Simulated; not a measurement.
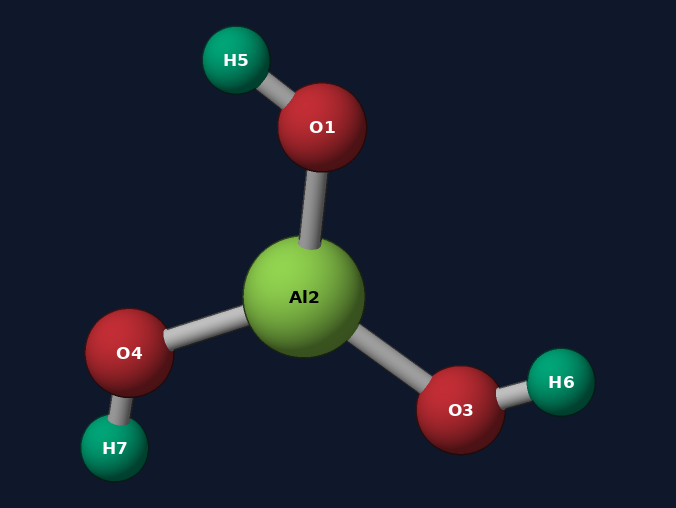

The questions are on Mulliken charges. The geometry was computed by an optimisation with PBE0-D4/def2-TZVP. Method: RKS PBE0-D4/def2-TZVP.

List the Mulliken charges.

```csv
atom,value (e)
O1,−0.56
Al2,0.71
O3,−0.56
O4,−0.56
H5,0.32
H6,0.32
H7,0.32
```

Mulliken values depend strongly on the basis set and can even reverse the polarity of a bond.

The PBE0-D4/def2-TZVP relaxation behind this (7 atoms in its input) took 9.5 s of wall time on 4 threads of AMD EPYC 7R13. The host was shared with other jobs. The program was a development build.
